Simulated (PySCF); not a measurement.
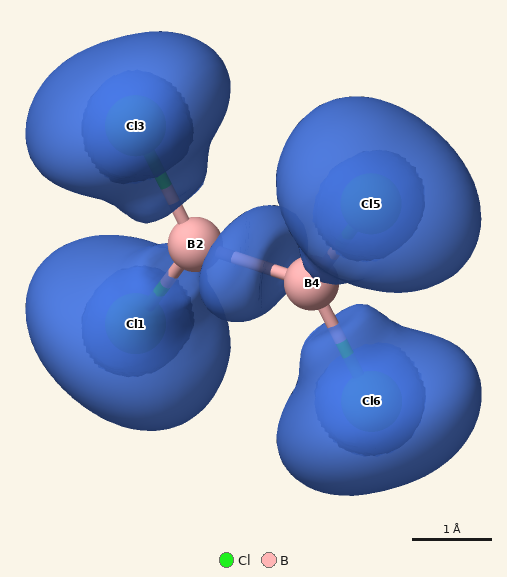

The picture shows: B$_{2}$Cl$_{4}$ (Diboron tetrachloride). Isosurface of the electron localisation function at 0.75 (blue), seen at a tilt. Core shells and regions of very low density are left out.

Geometry: PBE0-D3(BJ)/def2-SVP.

Theory: PBE0/pcSseg-1, SCF density, in a benzene solvent model, non-relativistic (PySCF).

```xyz
6

Cl    1.7330    1.4749   -0.1380
B     0.8276   -0.0119   -0.0312
Cl    1.6930   -1.5258    0.0142
B    -0.8927    0.0144    0.0278
Cl   -1.7966   -1.4729    0.1394
Cl   -1.7598    1.5272   -0.0224
```

What do the ELF domains correspond to?

Answer. The ELF exceeds this value in one region between bonded B–B atoms (shared pairs) and four regions on Cl in which the atom's valence shell and bonds are merged.

Values along some short contacts:
B–B (1.72 Å): the ELF peaks at about 1 between the atoms (a shared electron pair). B–Cl (1.74 Å): the ELF peaks at about 0.90 between the atoms, as expected for a polar covalent bond.

The PBE0/pcSseg-1 NMR shielding run behind this (6 atoms in its input) took 11 s on one thread of Arm Neoverse V1, with a peak memory of 0.72 GiB. The host was shared with other jobs.
